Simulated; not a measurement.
# Run report: TiN$_{3}$H$_{8}$SCl, molecular dynamics (part 1 of 3)

The run: molecular dynamics of TiN$_{3}$H$_{8}$SCl. Method and program: RKS PBE/def2-SVP.

It belongs to a series of runs on one base structure; here: dynamics from the highest image of the converged band. Figures and captions count atoms from 1; the log counts them from 0 in places.

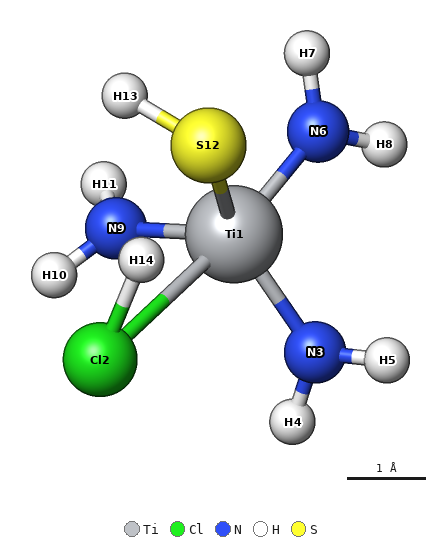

The structure as given in the input (ball-and-stick view, seen at a tilt; atoms are numbered from 1 in the order of the input). Sticks mark near contacts. Bond lengths as drawn: Cl–H 1.52 Å, Cl–Ti 2.85 Å, H–N 1.02 to 1.03 Å, H–S 1.36 Å, N–Ti 1.87 to 1.88 Å and S–Ti 2.56 Å.

Input file:
```yaml
crystal:
  periodic: [false, false, false]
  atoms:
    - { symbol: Ti, position_ang: [-0.426769, 0.0758, -0.153847] }
    - { symbol: Cl, position_ang: [0.058033, -1.576245, 2.117289] }
    - { symbol: "N", position_ang: [1.41743, 0.410782, -0.216017] }
    - { symbol: H, position_ang: [2.177481, -0.273529, -0.291637] }
    - { symbol: H, position_ang: [1.803388, 1.329197, 0.040569] }
    - { symbol: "N", position_ang: [-1.051594, 1.289575, -1.440091] }
    - { symbol: H, position_ang: [-2.039289, 1.541353, -1.570043] }
    - { symbol: H, position_ang: [-0.463593, 1.843794, -2.070946] }
    - { symbol: "N", position_ang: [-0.911385, -1.570946, -0.901737] }
    - { symbol: H, position_ang: [-0.726496, -2.433185, -0.375754] }
    - { symbol: H, position_ang: [-1.33975, -1.7572, -1.812817] }
    - { symbol: S, position_ang: [-1.991792, 0.817373, 1.730894] }
    - { symbol: H, position_ang: [-2.910086, -0.08153, 1.272943] }
    - { symbol: H, position_ang: [-0.996177, -0.48804, 2.232292] }
basis:
  gaussian: { orbitals: def2-SVP }
hamiltonian:
  xc: pbe
md:
  timestep: 0.5
  n_steps: 200
  ensemble: nve
  temperature: 100.0
  initial_velocities: maxwell_boltzmann
  seed: 9876
```

Hardware: 4 threads of Intel Xeon @ 2.50GHz (Skylake/Cascade Lake), 189 GiB of memory available, shared host.

Launch command:
```bash
dft run input.yaml --threads 4 --pin off --max-ram 5120MiB --backend cpu --events-out ev --progress --plain --runs-dir out
```

The program's output:
```
Engine: dft, x86_64-unknown-linux-gnu
Functional definition: PBE
  parameter kappa = 0.804
  parameter beta = 0.06672455060314922
  exchange = pbe_x(kappa = kappa, mu = beta*pi^2/3)
  correlation = pbe_c(beta = beta)
1760 factors; their error is unknown
mean field evaluation 1: about -51017.4418 eV, gradient 1.1e2 eV
mean field evaluation 2: about -50600.5304 eV, gradient 4.2e2 eV
mean field evaluation 4: about -50989.7949 eV, gradient 1.8e2 eV
mean field evaluation 8: about -51042.9715 eV, gradient 2.1e-1 eV
mean field -51042.97159455 eV, -1875.7946079310 hartree, gradient 2.5e-5 eV, S^2 0.000000; 0 other end points of the search recorded, 0 dependent functions left out
the calculation of the forces begins
reference -51042.97166554 eV, -1875.7946105399 hartree; 42, 42 occupied and 107, 107 virtual orbitals, 1760 factors
md step     0: t =     0.00 fs  T =   100.0 K  F+E_penalty+E_count = -51042.97159455 eV  E_kin = 0.155112 eV  conserved = -51042.81648255 eV  (49 SCF iters)
these checks for a lower state are left out or cut short: starts, cluster_reference, orbital_swaps, neighbouring_geometries, increment
1760 factors; their error is unknown
mean field evaluation 16: about -51042.9677 eV, gradient 6.7e-5 eV
mean field -51042.96773215 eV, -1875.7944659905 hartree, gradient 2.3e-5 eV, S^2 0.000000; 0 other end points of the search recorded, 0 dependent functions left out
the calculation of the forces begins
reference -51042.96780309 eV, -1875.7944685975 hartree; 42, 42 occupied and 107, 107 virtual orbitals, 1760 factors
md step     1: t =     0.50 fs  T =    97.6 K  F+E_penalty+E_count = -51042.96773215 eV  E_kin = 0.151338 eV  conserved = -51042.81639411 eV  (36 SCF iters)
[... from here on the SCF iterations and repeated set-up lines of each step are left out, up to the last step ...]
md step     2: t =     1.00 fs  T =    91.3 K  F+E_penalty+E_count = -51042.95777531 eV  E_kin = 0.141626 eV  conserved = -51042.81614925 eV  (36 SCF iters)
md step     3: t =     1.50 fs  T =    83.6 K  F+E_penalty+E_count = -51042.94555509 eV  E_kin = 0.129705 eV  conserved = -51042.81585001 eV  (36 SCF iters)
md step     4: t =     2.00 fs  T =    77.4 K  F+E_penalty+E_count = -51042.93571462 eV  E_kin = 0.120081 eV  conserved = -51042.81563345 eV  (36 SCF iters)
md step     5: t =     2.50 fs  T =    74.8 K  F+E_penalty+E_count = -51042.93160328 eV  E_kin = 0.116002 eV  conserved = -51042.81560092 eV  (36 SCF iters)
md step     6: t =     3.00 fs  T =    76.1 K  F+E_penalty+E_count = -51042.93373792 eV  E_kin = 0.117979 eV  conserved = -51042.81575888 eV  (36 SCF iters)
md step     7: t =     3.50 fs  T =    79.7 K  F+E_penalty+E_count = -51042.93969355 eV  E_kin = 0.123674 eV  conserved = -51042.81601931 eV  (36 SCF iters)
md step     8: t =     4.00 fs  T =    83.3 K  F+E_penalty+E_count = -51042.94543582 eV  E_kin = 0.129182 eV  conserved = -51042.81625399 eV  (36 SCF iters)
md step     9: t =     4.50 fs  T =    84.4 K  F+E_penalty+E_count = -51042.94728472 eV  E_kin = 0.130921 eV  conserved = -51042.81636354 eV  (36 SCF iters)
md step    10: t =     5.00 fs  T =    82.0 K  F+E_penalty+E_count = -51042.94347847 eV  E_kin = 0.127164 eV  conserved = -51042.81631427 eV  (36 SCF iters)
md step    11: t =     5.50 fs  T =    76.5 K  F+E_penalty+E_count = -51042.93472854 eV  E_kin = 0.118589 eV  conserved = -51042.81613990 eV  (36 SCF iters)
md step    12: t =     6.00 fs  T =    69.5 K  F+E_penalty+E_count = -51042.92372253 eV  E_kin = 0.107805 eV  conserved = -51042.81591719 eV  (36 SCF iters)
md step    13: t =     6.50 fs  T =    63.3 K  F+E_penalty+E_count = -51042.91393091 eV  E_kin = 0.098197 eV  conserved = -51042.81573415 eV  (36 SCF iters)
md step    14: t =     7.00 fs  T =    59.7 K  F+E_penalty+E_count = -51042.90822067 eV  E_kin = 0.092561 eV  conserved = -51042.81565938 eV  (34 SCF iters)
md step    15: t =     7.50 fs  T =    59.3 K  F+E_penalty+E_count = -51042.90777001 eV  E_kin = 0.092051 eV  conserved = -51042.81571931 eV  (36 SCF iters)
md step    16: t =     8.00 fs  T =    61.7 K  F+E_penalty+E_count = -51042.91164968 eV  E_kin = 0.095760 eV  conserved = -51042.81588944 eV  (36 SCF iters)
md step    17: t =     8.50 fs  T =    65.2 K  F+E_penalty+E_count = -51042.91720921 eV  E_kin = 0.101106 eV  conserved = -51042.81610328 eV  (35 SCF iters)
md step    18: t =     9.00 fs  T =    67.6 K  F+E_penalty+E_count = -51042.92113277 eV  E_kin = 0.104859 eV  conserved = -51042.81627403 eV  (36 SCF iters)
md step    19: t =     9.50 fs  T =    67.4 K  F+E_penalty+E_count = -51042.92080674 eV  E_kin = 0.104481 eV  conserved = -51042.81632547 eV  (36 SCF iters)
md step    20: t =    10.00 fs  T =    64.0 K  F+E_penalty+E_count = -51042.91550409 eV  E_kin = 0.099280 eV  conserved = -51042.81622383 eV  (36 SCF iters)
md step    21: t =    10.50 fs  T =    58.6 K  F+E_penalty+E_count = -51042.90687644 eV  E_kin = 0.090874 eV  conserved = -51042.81600266 eV  (36 SCF iters)
md step    22: t =    11.00 fs  T =    53.3 K  F+E_penalty+E_count = -51042.89839450 eV  E_kin = 0.082633 eV  conserved = -51042.81576200 eV  (35 SCF iters)
md step    23: t =    11.50 fs  T =    50.4 K  F+E_penalty+E_count = -51042.89379157 eV  E_kin = 0.078167 eV  conserved = -51042.81562478 eV  (36 SCF iters)
md step    24: t =    12.00 fs  T =    51.3 K  F+E_penalty+E_count = -51042.89517398 eV  E_kin = 0.079504 eV  conserved = -51042.81566991 eV  (35 SCF iters)
md step    25: t =    12.50 fs  T =    55.4 K  F+E_penalty+E_count = -51042.90182901 eV  E_kin = 0.085948 eV  conserved = -51042.81588053 eV  (35 SCF iters)
md step    26: t =    13.00 fs  T =    60.8 K  F+E_penalty+E_count = -51042.91048399 eV  E_kin = 0.094331 eV  conserved = -51042.81615279 eV  (35 SCF iters)
md step    27: t =    13.50 fs  T =    64.8 K  F+E_penalty+E_count = -51042.91688864 eV  E_kin = 0.100531 eV  conserved = -51042.81635716 eV  (25 SCF iters)
md step    28: t =    14.00 fs  T =    65.4 K  F+E_penalty+E_count = -51042.91781048 eV  E_kin = 0.101405 eV  conserved = -51042.81640565 eV  (36 SCF iters)
md step    29: t =    14.50 fs  T =    62.0 K  F+E_penalty+E_count = -51042.91242032 eV  E_kin = 0.096135 eV  conserved = -51042.81628518 eV  (36 SCF iters)
md step    30: t =    15.00 fs  T =    55.8 K  F+E_penalty+E_count = -51042.90252980 eV  E_kin = 0.086478 eV  conserved = -51042.81605139 eV  (36 SCF iters)
md step    31: t =    15.50 fs  T =    49.0 K  F+E_penalty+E_count = -51042.89174631 eV  E_kin = 0.075947 eV  conserved = -51042.81579882 eV  (36 SCF iters)
md step    32: t =    16.00 fs  T =    44.1 K  F+E_penalty+E_count = -51042.88400152 eV  E_kin = 0.068379 eV  conserved = -51042.81562283 eV  (35 SCF iters)
md step    33: t =    16.50 fs  T =    42.8 K  F+E_penalty+E_count = -51042.88204540 eV  E_kin = 0.066458 eV  conserved = -51042.81558725 eV  (35 SCF iters)
md step    34: t =    17.00 fs  T =    45.6 K  F+E_penalty+E_count = -51042.88643428 eV  E_kin = 0.070730 eV  conserved = -51042.81570408 eV  (36 SCF iters)
md step    35: t =    17.50 fs  T =    51.2 K  F+E_penalty+E_count = -51042.89534087 eV  E_kin = 0.079411 eV  conserved = -51042.81593022 eV  (35 SCF iters)
md step    36: t =    18.00 fs  T =    57.4 K  F+E_penalty+E_count = -51042.90523307 eV  E_kin = 0.089050 eV  conserved = -51042.81618320 eV  (35 SCF iters)
md step    37: t =    18.50 fs  T =    61.8 K  F+E_penalty+E_count = -51042.91218287 eV  E_kin = 0.095816 eV  conserved = -51042.81636689 eV  (35 SCF iters)
md step    38: t =    19.00 fs  T =    62.5 K  F+E_penalty+E_count = -51042.91337775 eV  E_kin = 0.096973 eV  conserved = -51042.81640480 eV  (35 SCF iters)
md step    39: t =    19.50 fs  T =    59.3 K  F+E_penalty+E_count = -51042.90830404 eV  E_kin = 0.092031 eV  conserved = -51042.81627272 eV  (35 SCF iters)
md step    40: t =    20.00 fs  T =    53.6 K  F+E_penalty+E_count = -51042.89909188 eV  E_kin = 0.083072 eV  conserved = -51042.81601946 eV  (36 SCF iters)
md step    41: t =    20.50 fs  T =    47.7 K  F+E_penalty+E_count = -51042.88972126 eV  E_kin = 0.073964 eV  conserved = -51042.81575751 eV  (35 SCF iters)
md step    42: t =    21.00 fs  T =    44.3 K  F+E_penalty+E_count = -51042.88426964 eV  E_kin = 0.068657 eV  conserved = -51042.81561275 eV  (28 SCF iters)
md step    43: t =    21.50 fs  T =    44.7 K  F+E_penalty+E_count = -51042.88498482 eV  E_kin = 0.069330 eV  conserved = -51042.81565449 eV  (35 SCF iters)
md step    44: t =    22.00 fs  T =    48.6 K  F+E_penalty+E_count = -51042.89123248 eV  E_kin = 0.075378 eV  conserved = -51042.81585414 eV  (35 SCF iters)
md step    45: t =    22.50 fs  T =    54.0 K  F+E_penalty+E_count = -51042.89992733 eV  E_kin = 0.083822 eV  conserved = -51042.81610513 eV  (36 SCF iters)
md step    46: t =    23.00 fs  T =    58.6 K  F+E_penalty+E_count = -51042.90715192 eV  E_kin = 0.090864 eV  conserved = -51042.81628791 eV  (35 SCF iters)
md step    47: t =    23.50 fs  T =    60.4 K  F+E_penalty+E_count = -51042.91000476 eV  E_kin = 0.093676 eV  conserved = -51042.81632925 eV  (35 SCF iters)
md step    48: t =    24.00 fs  T =    59.0 K  F+E_penalty+E_count = -51042.90775954 eV  E_kin = 0.091532 eV  conserved = -51042.81622713 eV  (36 SCF iters)
md step    49: t =    24.50 fs  T =    55.4 K  F+E_penalty+E_count = -51042.90193482 eV  E_kin = 0.085897 eV  conserved = -51042.81603790 eV  (35 SCF iters)
md step    50: t =    25.00 fs  T =    51.3 K  F+E_penalty+E_count = -51042.89543615 eV  E_kin = 0.079591 eV  conserved = -51042.81584529 eV  (35 SCF iters)
md step    51: t =    25.50 fs  T =    48.7 K  F+E_penalty+E_count = -51042.89124994 eV  E_kin = 0.075524 eV  conserved = -51042.81572580 eV  (36 SCF iters)
md step    52: t =    26.00 fs  T =    48.7 K  F+E_penalty+E_count = -51042.89123782 eV  E_kin = 0.075516 eV  conserved = -51042.81572158 eV  (36 SCF iters)
md step    53: t =    26.50 fs  T =    51.3 K  F+E_penalty+E_count = -51042.89546149 eV  E_kin = 0.079631 eV  conserved = -51042.81583004 eV  (35 SCF iters)
md step    54: t =    27.00 fs  T =    55.6 K  F+E_penalty+E_count = -51042.90222588 eV  E_kin = 0.086220 eV  conserved = -51042.81600617 eV  (35 SCF iters)
md step    55: t =    27.50 fs  T =    59.7 K  F+E_penalty+E_count = -51042.90878586 eV  E_kin = 0.092606 eV  conserved = -51042.81617966 eV  (35 SCF iters)
md step    56: t =    28.00 fs  T =    62.0 K  F+E_penalty+E_count = -51042.91245698 eV  E_kin = 0.096180 eV  conserved = -51042.81627737 eV  (35 SCF iters)
md step    57: t =    28.50 fs  T =    61.6 K  F+E_penalty+E_count = -51042.91176322 eV  E_kin = 0.095514 eV  conserved = -51042.81624958 eV  (35 SCF iters)
md step    58: t =    29.00 fs  T =    58.7 K  F+E_penalty+E_count = -51042.90720035 eV  E_kin = 0.091106 eV  conserved = -51042.81609440 eV  (24 SCF iters)
md step    59: t =    29.50 fs  T =    55.0 K  F+E_penalty+E_count = -51042.90122926 eV  E_kin = 0.085357 eV  conserved = -51042.81587212 eV  (35 SCF iters)
md step    60: t =    30.00 fs  T =    52.6 K  F+E_penalty+E_count = -51042.89731869 eV  E_kin = 0.081632 eV  conserved = -51042.81568703 eV  (35 SCF iters)
md step    61: t =    30.50 fs  T =    53.3 K  F+E_penalty+E_count = -51042.89832310 eV  E_kin = 0.082684 eV  conserved = -51042.81563933 eV  (35 SCF iters)
md step    62: t =    31.00 fs  T =    57.5 K  F+E_penalty+E_count = -51042.90496395 eV  E_kin = 0.089200 eV  conserved = -51042.81576398 eV  (36 SCF iters)
md step    63: t =    31.50 fs  T =    64.0 K  F+E_penalty+E_count = -51042.91530961 eV  E_kin = 0.099304 eV  conserved = -51042.81600578 eV  (36 SCF iters)
md step    64: t =    32.00 fs  T =    70.5 K  F+E_penalty+E_count = -51042.92562041 eV  E_kin = 0.109370 eV  conserved = -51042.81625011 eV  (35 SCF iters)
md step    65: t =    32.50 fs  T =    74.6 K  F+E_penalty+E_count = -51042.93210027 eV  E_kin = 0.115714 eV  conserved = -51042.81638672 eV  (35 SCF iters)
md step    66: t =    33.00 fs  T =    74.9 K  F+E_penalty+E_count = -51042.93259975 eV  E_kin = 0.116237 eV  conserved = -51042.81636226 eV  (36 SCF iters)
md step    67: t =    33.50 fs  T =    71.7 K  F+E_penalty+E_count = -51042.92746004 eV  E_kin = 0.111263 eV  conserved = -51042.81619708 eV  (35 SCF iters)
md step    68: t =    34.00 fs  T =    66.6 K  F+E_penalty+E_count = -51042.91922525 eV  E_kin = 0.103259 eV  conserved = -51042.81596622 eV  (36 SCF iters)
md step    69: t =    34.50 fs  T =    61.7 K  F+E_penalty+E_count = -51042.91148878 eV  E_kin = 0.095726 eV  conserved = -51042.81576287 eV  (35 SCF iters)
md step    70: t =    35.00 fs  T =    59.2 K  F+E_penalty+E_count = -51042.90743441 eV  E_kin = 0.091773 eV  conserved = -51042.81566177 eV  (34 SCF iters)
md step    71: t =    35.50 fs  T =    59.9 K  F+E_penalty+E_count = -51042.90865501 eV  E_kin = 0.092960 eV  conserved = -51042.81569477 eV  (35 SCF iters)
md step    72: t =    36.00 fs  T =    63.7 K  F+E_penalty+E_count = -51042.91464202 eV  E_kin = 0.098798 eV  conserved = -51042.81584410 eV  (25 SCF iters)
md step    73: t =    36.50 fs  T =    69.0 K  F+E_penalty+E_count = -51042.92305448 eV  E_kin = 0.107001 eV  conserved = -51042.81605349 eV  (35 SCF iters)
md step    74: t =    37.00 fs  T =    73.7 K  F+E_penalty+E_count = -51042.93061202 eV  E_kin = 0.114366 eV  conserved = -51042.81624647 eV  (35 SCF iters)
md step    75: t =    37.50 fs  T =    76.0 K  F+E_penalty+E_count = -51042.93430601 eV  E_kin = 0.117956 eV  conserved = -51042.81634996 eV  (35 SCF iters)
md step    76: t =    38.00 fs  T =    74.9 K  F+E_penalty+E_count = -51042.93254776 eV  E_kin = 0.116229 eV  conserved = -51042.81631911 eV  (35 SCF iters)
md step    77: t =    38.50 fs  T =    70.7 K  F+E_penalty+E_count = -51042.92585499 eV  E_kin = 0.109696 eV  conserved = -51042.81615932 eV  (35 SCF iters)
md step    78: t =    39.00 fs  T =    65.0 K  F+E_penalty+E_count = -51042.91674038 eV  E_kin = 0.100806 eV  conserved = -51042.81593427 eV  (35 SCF iters)
md step    79: t =    39.50 fs  T =    59.9 K  F+E_penalty+E_count = -51042.90870181 eV  E_kin = 0.092956 eV  conserved = -51042.81574569 eV  (35 SCF iters)
md step    80: t =    40.00 fs  T =    57.4 K  F+E_penalty+E_count = -51042.90465108 eV  E_kin = 0.088967 eV  conserved = -51042.81568408 eV  (35 SCF iters)
md step    81: t =    40.50 fs  T =    57.9 K  F+E_penalty+E_count = -51042.90553894 eV  E_kin = 0.089763 eV  conserved = -51042.81577558 eV  (35 SCF iters)
md step    82: t =    41.00 fs  T =    60.6 K  F+E_penalty+E_count = -51042.90996239 eV  E_kin = 0.093997 eV  conserved = -51042.81596529 eV  (35 SCF iters)
md step    83: t =    41.50 fs  T =    63.7 K  F+E_penalty+E_count = -51042.91499943 eV  E_kin = 0.098849 eV  conserved = -51042.81615019 eV  (34 SCF iters)
md step    84: t =    42.00 fs  T =    65.5 K  F+E_penalty+E_count = -51042.91777246 eV  E_kin = 0.101532 eV  conserved = -51042.81624047 eV  (36 SCF iters)
md step    85: t =    42.50 fs  T =    64.9 K  F+E_penalty+E_count = -51042.91684073 eV  E_kin = 0.100638 eV  conserved = -51042.81620261 eV  (36 SCF iters)
md step    86: t =    43.00 fs  T =    62.3 K  F+E_penalty+E_count = -51042.91273604 eV  E_kin = 0.096668 eV  conserved = -51042.81606827 eV  (35 SCF iters)
md step    87: t =    43.50 fs  T =    59.0 K  F+E_penalty+E_count = -51042.90749841 eV  E_kin = 0.091589 eV  conserved = -51042.81590901 eV  (25 SCF iters)
md step    88: t =    44.00 fs  T =    56.6 K  F+E_penalty+E_count = -51042.90358347 eV  E_kin = 0.087786 eV  conserved = -51042.81579729 eV  (35 SCF iters)
md step    89: t =    44.50 fs  T =    56.1 K  F+E_penalty+E_count = -51042.90273599 eV  E_kin = 0.086961 eV  conserved = -51042.81577517 eV  (35 SCF iters)
md step    90: t =    45.00 fs  T =    57.7 K  F+E_penalty+E_count = -51042.90531767 eV  E_kin = 0.089475 eV  conserved = -51042.81584296 eV  (35 SCF iters)
md step    91: t =    45.50 fs  T =    60.8 K  F+E_penalty+E_count = -51042.91027881 eV  E_kin = 0.094310 eV  conserved = -51042.81596861 eV  (35 SCF iters)
md step    92: t =    46.00 fs  T =    64.2 K  F+E_penalty+E_count = -51042.91566074 eV  E_kin = 0.099559 eV  conserved = -51042.81610189 eV  (35 SCF iters)
md step    93: t =    46.50 fs  T =    66.5 K  F+E_penalty+E_count = -51042.91938296 eV  E_kin = 0.103190 eV  conserved = -51042.81619278 eV  (35 SCF iters)
md step    94: t =    47.00 fs  T =    66.9 K  F+E_penalty+E_count = -51042.92004375 eV  E_kin = 0.103840 eV  conserved = -51042.81620378 eV  (34 SCF iters)
md step    95: t =    47.50 fs  T =    65.4 K  F+E_penalty+E_count = -51042.91751276 eV  E_kin = 0.101390 eV  conserved = -51042.81612274 eV  (34 SCF iters)
md step    96: t =    48.00 fs  T =    62.6 K  F+E_penalty+E_count = -51042.91310773 eV  E_kin = 0.097135 eV  conserved = -51042.81597288 eV  (34 SCF iters)
md step    97: t =    48.50 fs  T =    60.2 K  F+E_penalty+E_count = -51042.90920099 eV  E_kin = 0.093386 eV  conserved = -51042.81581451 eV  (35 SCF iters)
md step    98: t =    49.00 fs  T =    59.7 K  F+E_penalty+E_count = -51042.90826521 eV  E_kin = 0.092541 eV  conserved = -51042.81572431 eV  (34 SCF iters)
md step    99: t =    49.50 fs  T =    61.8 K  F+E_penalty+E_count = -51042.91168909 eV  E_kin = 0.095932 eV  conserved = -51042.81575700 eV  (34 SCF iters)
md step   100: t =    50.00 fs  T =    66.4 K  F+E_penalty+E_count = -51042.91895867 eV  E_kin = 0.103051 eV  conserved = -51042.81590776 eV  (35 SCF iters)
md step   101: t =    50.50 fs  T =    72.0 K  F+E_penalty+E_count = -51042.92774607 eV  E_kin = 0.111638 eV  conserved = -51042.81610778 eV  (34 SCF iters)
md step   102: t =    51.00 fs  T =    76.5 K  F+E_penalty+E_count = -51042.93495985 eV  E_kin = 0.118699 eV  conserved = -51042.81626127 eV  (27 SCF iters)
md step   103: t =    51.50 fs  T =    78.6 K  F+E_penalty+E_count = -51042.93821016 eV  E_kin = 0.121912 eV  conserved = -51042.81629808 eV  (35 SCF iters)
md step   104: t =    52.00 fs  T =    77.8 K  F+E_penalty+E_count = -51042.93689170 eV  E_kin = 0.120683 eV  conserved = -51042.81620841 eV  (35 SCF iters)
```

Time and hardware: the PBE/def2-SVP dynamics run behind this (14 atoms in its input) took 16 min of wall time on 4 threads of Intel Xeon at 2.5 GHz (Skylake/Cascade Lake). The machine was shared with other jobs. The program was a development build.
